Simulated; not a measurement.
# Simulated STM of Ir(111)-(2x1)-Na surface alloy, part 3 of 3

What would an STM show on Ir(111)-(2x1)-Na surface alloy at several biases?

Plane-wave DFT, PBE, built-in PAW (the session's first sound run).

So far, work function, upper face (eV): step 2 (relaxing the slab) 3.21; step 3 (images and spectra) 3.24.

## Step 5: The same run with other settings: scf.convergence.dr2_threshold = 1e-06

Level of this step: plane-wave DFT, PBE, built-in PAW; Tersoff-Hamann images.

Another changed input: it repeats the earlier run that gave the images with scf.convergence.dr2_threshold from 1e-09 to 1e-06; its output block differs too.

The input, input.yaml:

```yaml
crystal:
  lattice:
    - [5.4305800795, 0.0, 0.0]
    - [1.3576450199, 2.3515101531, 0.0]
    - [0.0, 0.0, 24.3510751011]
  atoms:
    - { symbol: Ir, position: [0.0, 0.0, 0.3490605636] }
    - { symbol: Ir, position: [0.5, 0.0, 0.3490605636] }
    - { symbol: Ir, position: [0.16666667, 0.33333333, 0.4401047999] }
    - { symbol: Ir, position: [0.66666667, 0.33333333, 0.4401047999] }
    - { symbol: Ir, position: [0.3305644447, 0.6694355553, 0.5307406958] }
    - { symbol: Ir, position: [0.8278711179, 0.6721288821, 0.5318178446] }
    - { symbol: Ir, position: [0.0226146991, -0.0226146991, 0.6184943244] }
    - { symbol: Na, position: [0.5189059517, -0.0189059517, 0.662938516] }
kpoints:
  mp_grid: { grid: [12, 24, 1] }
hamiltonian:
  xc: pbe
scf:
  occupations: { method: fermi_dirac, width: 0.05 }
  convergence: { dr2_threshold: 1.0e-06 }
  n_extra_bands: 18
efield:
  axis: 3
  dipole_correction: true
  ramp_position: 0.97
  ramp_width: 0.06
output:
  band_densities: [{ e_range: [-1.0, 0] }, { e_range: [0, 1.0] }]
  write_potential: true
  write_density: true
  volumetric_format: npy
```

Command:

```
$ dft run input.yaml --threads 4 --pin off --max-ram 6144MiB --backend cpu --events-out ev --progress --plain --runs-dir out
```

Numbers of over 12 decimals in the logs are rounded to 6 here.

Output:

```text
[...]
Crystal: 8 atoms, lattice volume = 310.965 Å³
Basis set: ecut = 420 eV, 6111 PW (Γ)
Bands: 82, of which v1, the nominal top of the filled ones, is band 64 counted from 1 (63 counted from 0)
Symmetry: 2 space group operations
[...]
k-points: 85 of 288 (time reversal used)
[...]
SCF iter   1: F=—  HF=-85029.958461 eV  |F-HF|=—  |Δ(HF+E_count)|=         —  Δρ=6.37e-3  dr2=3.05e-1  ethr=1.77e-3  p=0.168 e·Å  D=9.79e-2 V/Å  ΔV_dip=-2.38 eV  dr2_dipole=1.70e-2  V_vac-E_F(+/−)=2.91/5.29 eV  ⟨swp⟩=7.8  Hψ=30226  notcnv=0  defer=251
[...]
SCF iter   7: F=-85029.947822 eV  HF=-85029.947822 eV  |F-HF|=4.34e-7  |Δ(HF+E_count)|=   2.58e-6  Δρ=9.81e-6  dr2=8.05e-7  ethr=7.81e-10  p=0.158 e·Å  D=9.22e-2 V/Å  ΔV_dip=-2.24 eV  dr2_dipole=3.57e-7  V_vac-E_F(+/−)=3.24/5.49 eV  ⟨swp⟩=13.1  Hψ=29235  notcnv=0
SCF 1 converged in 7 iterations: F = -85029.947822 eV  dr2 = 8.05e-7
[...]
SCF converged after 7 iterations
Free energy (F): -85029.947822 eV
[...]
Internal energy: -85029.877557 eV  (E = F + TS)
E sigma→0 (E₀):  -85029.912690 eV
Entropy (-TS):   -0.070265 eV (-8.783 meV/atom)
Fermi energy:    5.715140 eV
Dipole field:    D = 0.091536 V/Å  (p = 0.157305 e·Å, saw-weighted, corrected)
Work function:   Φ+ = 3.2494 eV   Φ− = 5.4784 eV
[...]
--- Band table (eV; the first three rows and the last of 85) ---
  k-point 0: bands = [... 60 lower, 5.0855, 5.3881, 5.6275, 5.8451, 5.9284, 6.0717, 6.3910, 6.4185, ... 14 higher]
  k-point 1: bands = [... 60 lower, 5.0944, 5.4075, 5.5096, 5.6589, 5.8928, 6.1616, 6.2428, 6.3900, ... 14 higher]
  k-point 2: bands = [... 60 lower, 5.0241, 5.0904, 5.4150, 5.5303, 5.6411, 6.0082, 6.2332, 6.2722, ... 14 higher]
  k-point 84: bands = [... 60 lower, 5.0936, 5.1025, 6.0016, 6.1303, 6.4850, 6.7538, 7.0525, 8.2560, ... 14 higher]
--- Band densities, each state counted as filled ---
  window                                       electrons  max residual (eV)  cut levels
  e_range: [-1, 0]                              9.187500             1.4e-4           0
  e_range: [0, 1]                               9.430556             5.0e-4           0
```

The job ended after 74 s (4 threads of Arm Neoverse V2, shared host; peak memory 2.3 GiB).

This step gave:

| Item | Value |
| --- | --- |
| work function, upper face | 3.249 eV |
| work function, lower face | 5.478 eV |
| dipole along the normal | 0.1573 e·Å |
| decay constant at -1 V | 0.9640 Å⁻¹ |
| decay constant at +1 V | 0.8757 Å⁻¹ |
| step between the vacuum levels | -2.229 eV |

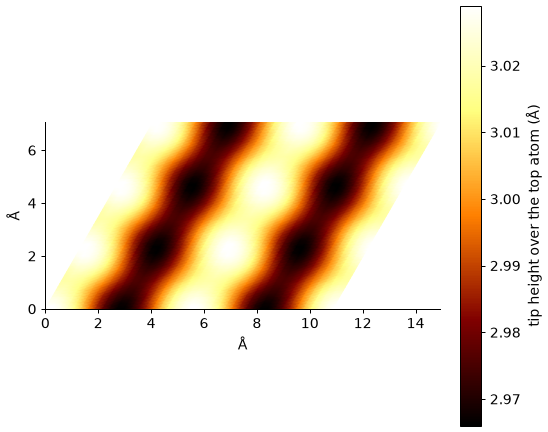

Tip height over the top atom over a1 and a2. Constant current at the density 4.478e-04 e/Å^3, sample bias -1 V. The cell is repeated, with its origin at the lower left corner.

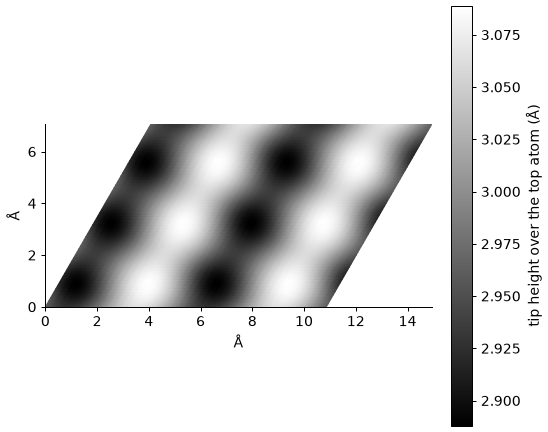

Tip height over the top atom over a1 and a2. Constant current at the density 4.145e-04 e/Å^3, sample bias +1 V. The cell is repeated, with its origin at the lower left corner.

```
                                  quantity  this run  earlier run  difference
            work function, upper face (eV)     3.249        3.243      0.0068
            work function, lower face (eV)     5.478        5.486     -0.0074
             dipole along the normal (e·Å)    0.1573       0.1583     -1.0e-3
              decay constant at -1 V (Å⁻¹)    0.9640       0.9642     -1.9e-4
corrugation at -1 V, setpoint from 3 Å (Å)   0.06379      0.06396     -1.7e-4
              decay constant at +1 V (Å⁻¹)    0.8757       0.8759     -2.3e-4
corrugation at +1 V, setpoint from 3 Å (Å)    0.2021       0.2018      2.6e-4
```

What moves beyond 0.01 in its unit (for the dipole 0.5 % and 5e-5 e·Å, for corrugations under 0.1 Å a tenth of their size): dipole along the normal (-0.001 e·Å).

## Step 6: Outcome

```json
{"work function": "3.24 eV", "filled states, sample bias -0.3 V, setpoint the mean density at 3 Å": "corrugation 0.072 Å, highest over Ir", "filled states, sample bias -0.3 V, setpoint the mean density at 4.5 Å": "corrugation 0.039 Å, highest over Ir", "filled states, sample bias -1 V, setpoint the mean density at 3 Å": "corrugation 0.064 Å, highest over Ir", "filled states, sample bias -1 V, setpoint the mean density at 4.5 Å": "corrugation 0.030 Å, highest over Ir", "filled states, sample bias -2 V, setpoint the mean density at 3 Å": "corrugation 0.031 Å, highest over Ir", "filled states, sample bias -2 V, setpoint the mean density at 4.5 Å": "corrugation 0.016 Å, highest over Ir", "empty states, sample bias +0.3 V, setpoint the mean density at 3 Å": "corrugation 0.074 Å, highest 1.4 Å off the nearest upper atom (Na)", "empty states, sample bias +0.3 V, setpoint the mean density at 4.5 Å": "corrugation 0.031 Å, highest 1.3 Å off the nearest upper atom (Na)", "empty states, sample bias +1 V, setpoint the mean density at 3 Å": "corrugation 0.20 Å, highest 1.5 Å off the nearest upper atom (Na)", "empty states, sample bias +1 V, setpoint the mean density at 4.5 Å": "corrugation 0.098 Å, highest 1.4 Å off the nearest upper atom (Na)", "empty states, sample bias +2 V, setpoint the mean density at 3 Å": "corrugation 0.34 Å, highest 1.4 Å off the nearest upper atom (Na)", "empty states, sample bias +2 V, setpoint the mean density at 4.5 Å": "corrugation 0.16 Å, highest 1.3 Å off the nearest upper atom (Na)"}
```

**Reading.** The bright spots lie over Ir in the filled states and over a site between the upper atoms in the empty states, with corrugations from 0.016 to 0.34 Å. Between 3 and 5 Å the density falls as exp(−2κz) with κ from 0.69 to 0.99 Å⁻¹, so the current drops by a factor of 4.0 to 7.2 per ångström. The Tersoff-Hamann model takes an s-wave tip and leaves out forces between tip and sample. The in-plane cell was held at the value typed in, not relaxed. Spin-orbit coupling is left out, which matters for the bands of elements this heavy.

[Logs are printed without paths, hosts, clocks, repeated set-up lines and the standing remarks that a program may print on its own settings, such as how far it seeks lower states.]

[Hosts, paths, dates, database ids (printed as entryN), source tags and the programs' standing remarks are cut or masked in the printed files.]
